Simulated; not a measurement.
# The potential across Cr₂CCl₂ MXene monolayer

Cr₂CCl₂ MXene monolayer between vacuum on both sides (PBE-D3(BJ), 18 × 18 k-points in the plane). The curve is the electrostatic potential energy of an electron, averaged over planes parallel to the surface; zero is the valence edge.

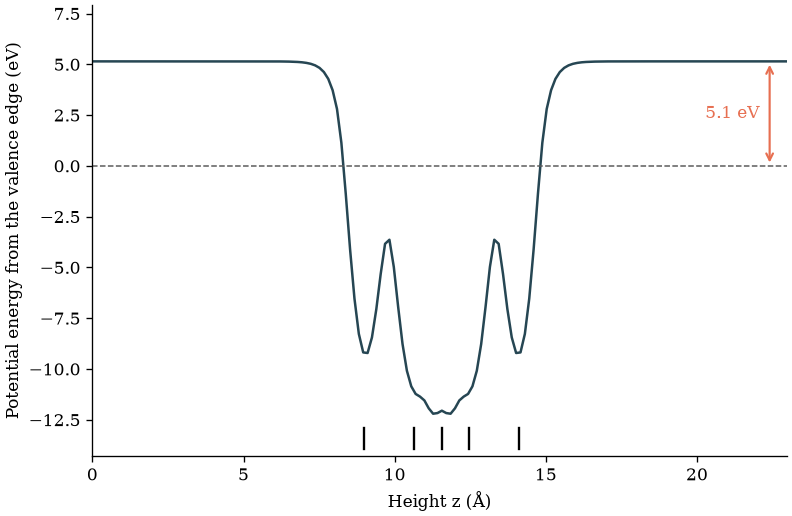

Away from the layers the potential is flat, and its height above the valence edge is the ionisation energy: 5.1 eV on both faces. The ticks at the foot mark the five atomic layers, 5.1 Å from the first to the last. Near the atoms the curve depends on how their cores are smoothed; only its flat parts count here. PBE puts the valence edge too high as a rule, so measured ionisation energies tend to be larger. The sheet is a model: the run doesn't tell whether it can be made.

Unless a measurement is named, the values are calculated.

The run (SCF, bands and DOS, PBE-D3(BJ), spin-polarised, Cr2CCl2, 5 atoms, k-mesh 18×18×1, cutoff 420 eV) took 35 s on 2 threads of AMD EPYC 9R14 (Zen 4), shared host.
